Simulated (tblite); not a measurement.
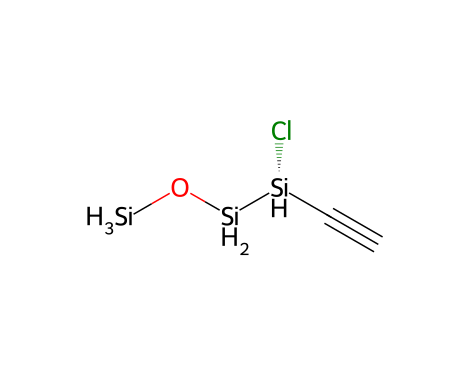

Figure made from data computed with tblite.

A structural formula.

**Transcribe the drawing into SMILES.**

C#C[Si@@H](Cl)[SiH2]O[SiH3]

**Give the formula, hydrogens included.**

C2H7ClOSi3.

**An optimisation with GFN2-xTB gave a structure of which point group?**

C1.

Time and hardware: the GFN2-xTB harmonic vibrations run behind this (14 atoms in its input) took 1.2 s (wall time) on one thread of Arm Neoverse N1, with a peak memory of 0.18 GiB. The host was shared with other jobs, which can slow a run.
